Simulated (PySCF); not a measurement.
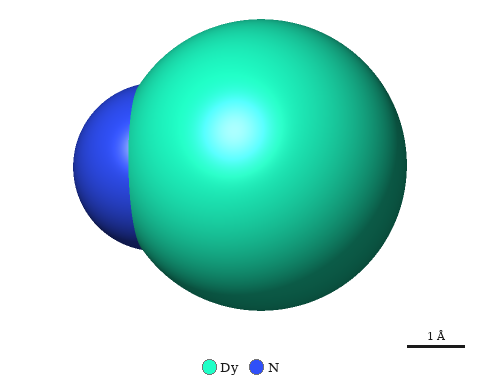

A diatomic species, drawn at its HF/x2c-SVPall (UHF) bond length. The species is neutral and a spin octet. Singly occupied orbitals: π↑↑ δ↑ σ↑↑↑ φ↑. Program: PySCF 2.14.0; spin-free X2C-1e, Gaussian nucleus.

Give the equilibrium distance, the harmonic wavenumber and the dissociation energy to ground-configuration atoms with HF/x2c-SVPall (UHF).

The species is DyN.

| level | r_e (Å) | ω_e (cm⁻¹) | D_e (eV) |
| --- | --- | --- | --- |
| HF/x2c-SVPall (UHF) | 1.865 | 849 | 2.77 |
